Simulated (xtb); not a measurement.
**C4H11AlO (SMILES CC[O][Al]([CH3])[CH3]) at GFN0-xTB**

What is the vertical singlet–triplet gap of C4H11AlO at GFN0-xTB? 

The results are computed with xtb 6.7.1.

10 further runs of the same task are left out: 10 set aside as unsound or not needed.

## 1. The molecule

C4H11AlO: 17 atoms, total charge 0, spin state singlet. As SMILES, `CC[O][Al]([CH3])[CH3]`. The shape comes from GFN2-xTB, which is rough for such elements, and wasn't checked as a minimum. This is one conformer, not always the lowest.

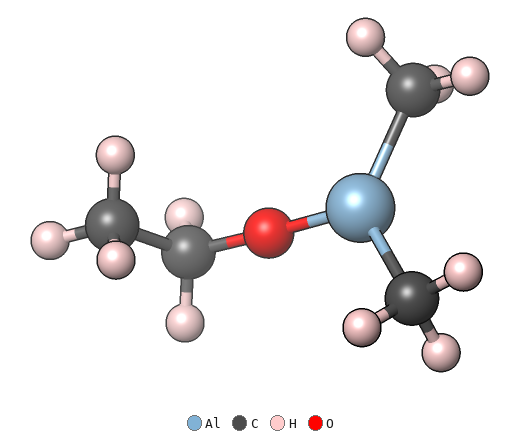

The structure, seen from a chosen angle (aluminium light blue, carbon dark grey, hydrogen pink, oxygen red).

## 2. Energy and gradient at GFN0-xTB

File start.xyz:

```xyz
17
start
Al     0.53391000     0.91746000     0.24028000
C      2.46152000     0.69769000     0.72752000
H      3.11478000     0.83263000    -0.13911000
H      2.66726000    -0.30540000     1.11149000
H      2.78817000     1.41272000     1.48395000
C     -0.59036000     2.50550000     0.70351000
H     -0.07854000     3.20742000     1.36334000
H     -1.51940000     2.20874000     1.19845000
H     -0.88654000     3.06246000    -0.18990000
O     -0.17504000    -0.28364000    -0.64833000
C     -0.79418000    -1.33806000    -1.31858000
C     -1.36244000    -2.35487000    -0.33570000
H     -1.60156000    -0.93849000    -1.94524000
H     -0.06047000    -1.82631000    -1.97233000
H     -1.84214000    -3.16823000    -0.87412000
H     -0.56294000    -2.75637000     0.28305000
H     -2.09202000    -1.87325000     0.31172000
```

Started as:

```console
$ xtb --grad --gfn 0 -- start.xyz > start.out 2> xtb.err
```

The program printed:

```text
* xtb version 6.7.1
[...]
          :  # basis functions                  52          :
[...]
          :  # electrons                        36          :
[...]
 Zeroth order Hamiltonian       ...        0 min,  0.000 sec (  9.944%)
[...]
         ::                     SUMMARY                     ::
         :::::::::::::::::::::::::::::::::::::::::::::::::::::
         :: total energy             -19.116844985448 Eh    ::
         :: gradient norm              0.014644145330 Eh/a0 ::
         :: HOMO-LUMO gap              4.140673460671 eV    ::
         ::.................................................::
         :: H0 energy                -19.269208509488 Eh    ::
         :: repulsion energy           0.251912603992 Eh    ::
         :: electrostat energy        -0.083139484405 Eh    ::
         :: -> Gsolv                   0.000000000000 Eh    ::
         ::    -> Gsasa                0.000000000000 Eh    ::
         ::    -> Gshift               0.000000000000 Eh    ::
         :: dispersion energy         -0.004117819531 Eh    ::
         :: short-range corr.         -0.012291776017 Eh    ::
         :: add. restraining           0.000000000000 Eh    ::
         :: total charge              -0.000000000000 e     ::
         :::::::::::::::::::::::::::::::::::::::::::::::::::::
[...]
        18        2.0000           -0.4121643             -11.2156 (HOMO)
        19                         -0.2599973              -7.0749 (LUMO)
[...]
     #   Z          covCN         q      C6AA      α(0)
     1  13 Al       2.416     0.398   142.301    23.673
     2   6 C        3.608    -0.526    37.417     8.926
     3   1 H        0.924     0.151     1.386     1.841
     4   1 H        0.924     0.154     1.365     1.827
     5   1 H        0.924     0.144     1.435     1.874
     6   6 C        3.608    -0.526    37.408     8.925
     7   1 H        0.924     0.144     1.435     1.873
     8   1 H        0.924     0.153     1.373     1.832
     9   1 H        0.924     0.152     1.378     1.835
    10   8 O        1.587    -0.478    22.309     6.386
    11   6 C        3.683     0.202    19.673     6.423
    12   6 C        3.750    -0.427    33.558     8.361
    13   1 H        0.924     0.034     2.535     2.490
    14   1 H        0.924     0.034     2.535     2.490
[...]
     #   Z sym  total        # sym  WBO       # sym  WBO       # sym  WBO
 ---------------------------------------------------------------------------
     1  13 Al   3.023 --    10 O    0.985     2 C    0.866     6 C    0.866
     2   6 C    3.768 --     5 H    0.936     4 H    0.933     3 H    0.929
                             1 Al   0.866
     3   1 H    0.984 --     2 C    0.929
     4   1 H    0.984 --     2 C    0.933
     5   1 H    0.983 --     2 C    0.936
     6   6 C    3.768 --     7 H    0.937     8 H    0.932     9 H    0.930
                             1 Al   0.866
     7   1 H    0.983 --     6 C    0.937
     8   1 H    0.984 --     6 C    0.932
     9   1 H    0.984 --     6 C    0.930
    10   8 O    2.115 --     1 Al   0.985    11 C    0.983
    11   6 C    3.953 --    12 C    1.018    10 O    0.983    14 H    0.975
[...]
          | TOTAL ENERGY              -19.116844985448 Eh   |
          | GRADIENT NORM               0.014644145330 Eh/α |
          | HOMO-LUMO GAP               4.140673460671 eV   |
           -------------------------------------------------
[...]
```

Standard error:

```text
normal termination of xtb
```

Run time: 0.029 s. Hardware: 1 thread of Intel Xeon Platinum 8488C (Sapphire Rapids), shared host.

## 3. The triplet

start.xyz, as its differences from that of step 2:

```diff
@@ -1,3 +1,3 @@
 17
-start
+
 Al     0.53391000     0.91746000     0.24028000
```

Started as:

```console
$ xtb -u 2 --grad --gfn 0 -- start.xyz > start.out 2> xtb.err
```

The program printed, cut to the lines that bear on the results:

```text
* xtb version 6.7.1
[...]
          :  # basis functions                  52          :
[...]
          :  # electrons                        36          :
[...]
 Zeroth order Hamiltonian       ...        0 min,  0.000 sec (  9.518%)
[...]
         ::                     SUMMARY                     ::
         :::::::::::::::::::::::::::::::::::::::::::::::::::::
         :: total energy             -18.964682272953 Eh    ::
         :: gradient norm              0.069604681230 Eh/a0 ::
         :: HOMO-LUMO gap              2.440109268981 eV    ::
         ::.................................................::
         :: H0 energy                -19.117045796993 Eh    ::
         :: repulsion energy           0.251912603992 Eh    ::
         :: electrostat energy        -0.083139484405 Eh    ::
         :: -> Gsolv                   0.000000000000 Eh    ::
         ::    -> Gsasa                0.000000000000 Eh    ::
         ::    -> Gshift               0.000000000000 Eh    ::
         :: dispersion energy         -0.004117819531 Eh    ::
         :: short-range corr.         -0.012291776017 Eh    ::
         :: add. restraining           0.000000000000 Eh    ::
         :: total charge              -0.000000000000 e     ::
         :::::::::::::::::::::::::::::::::::::::::::::::::::::
[...]
        19        1.0000           -0.2599973              -7.0749 (HOMO)
        20                         -0.1703249              -4.6348 (LUMO)
[...]
          | TOTAL ENERGY              -18.964682272953 Eh   |
          | GRADIENT NORM               0.069604681230 Eh/α |
          | HOMO-LUMO GAP               2.440109268981 eV   |
           -------------------------------------------------
[...]
```

Standard error:

```text
normal termination of xtb
```

Wall time 0.029 s (1 thread of Intel Xeon Platinum 8488C (Sapphire Rapids), shared host).

## 4. Summary of results

At GFN0-xTB:

```
                                        quantity          value
                           singlet: total energy   -19.11684 Eh
                          singlet: dipole moment         0.28 D
                            singlet: HOMO energy      -11.22 eV
                            singlet: LUMO energy       -7.07 eV
                          singlet: HOMO–LUMO gap        4.14 eV
                      singlet: dispersion energy  -10.81 kJ/mol
               singlet: largest force on an atom     0.414 eV/Å
         singlet: mean polarisability (D4 model)     84.6 bohr³
                           triplet: total energy   -18.96468 Eh
                          triplet: dipole moment         4.87 D
            triplet: HOMO energy (partly filled)       -7.07 eV
                            triplet: LUMO energy       -4.63 eV
                      triplet: dispersion energy  -10.81 kJ/mol
               triplet: largest force on an atom     2.401 eV/Å
         triplet: mean polarisability (D4 model)     84.6 bohr³
vertical energy of the triplet above the singlet       4.141 eV
```

**Reading.** The method runs without spin polarisation, so open shells lack the exchange term that lowers high spin: such gaps come out too high and can have the wrong sign. The largest force (singlet) is 0.41 eV/Å: the shape isn't a stationary point for this species at this level. At this shape the triplet lies 4.14 eV (95 kcal/mol) above the singlet.
